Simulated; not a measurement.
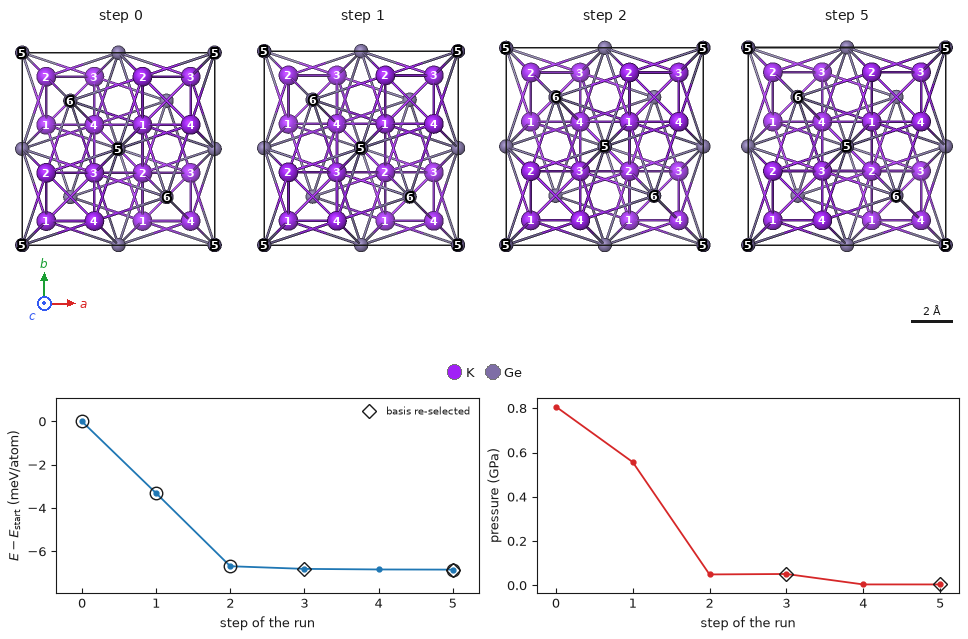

Frames of a relaxation of crystalline K2Ge (a generated structure, set up in Fd-3m), marked on the history of the run. The picture is a ball-and-stick view of the conventional cell (4 times the calculation's cell), seen along the c axis. Lengths and directions refer to the drawn axes.

Level of theory: DFT PBE, scalar-relativistic, plane waves, PAW.

Input
```yaml
crystal:
  lattice:
    - [0.0, 4.72360459, 4.72360459]
    - [4.72360459, 0.0, 4.72360459]
    - [4.72360459, 4.72360459, 0.0]
  atoms:
    - { symbol: K, position: [0.625, 0.625, 0.625] }
    - { symbol: K, position: [0.125, 0.625, 0.625] }
    - { symbol: K, position: [0.625, 0.625, 0.125] }
    - { symbol: K, position: [0.625, 0.125, 0.625] }
    - { symbol: Ge, position: [0.0, 0.0, 0.0] }
    - { symbol: Ge, position: [0.25, 0.25, 0.25] }
basis:
  ecutwfc: 420
kpoints:
  mp_grid: { grid: [8, 8, 8] }
hamiltonian:
  xc: pbe
scf:
  occupations: { method: gaussian, width: 0.1 }
output:
  forces: true
  stress: true
  eigenvalues: true
  write_density: true
  write_potential: true
  elf: true
  volumetric_format: npy
relax:
  adjacent_minimum: "off"
  f_tol: 0.01
  max_steps: 80
  cell: { stress_tol: 0.05 }
```

Launched with:
```bash
dft run input.yaml --threads 1 --pin off --max-ram 2560MiB --backend cpu --events-out ev --progress --plain --runs-dir out
```

Question: Describe the path.

Answer: The atoms keep their places relative to the cell (all moves are under 0.005 Å). The volume changes by +8.2 %, with a = b = c 9.447 → 9.698 Å (+2.7 %). Among the contacts that change: K1–Ge5 3.917 → 4.021 Å, K1–K2 3.340 → 3.429 Å. The space group stays Fd-3m (No. 227). Over 3 accepted moves (5 points after the start) the energy falls by 6.8 meV per atom. All forces vanish by symmetry, so only the cell relaxes. The pressure goes from 0.81 to 0.00 GPa. The SCF was repeated twice at an unchanged geometry on a basis and grid sized afresh for the cell, which shifted the energy by 0.1 meV per atom at most. Cost: 94 s on 1 thread of Arm Neoverse V1, with other jobs on the host, peak memory 0.56 GiB. From step 0 to 1: volume +2.2 %, energy −3.3 meV per atom. From step 1 to 2: volume +5.3 %, energy −3.4 meV per atom. From step 2 to 5: volume +0.5 %, energy −0.2 meV per atom.
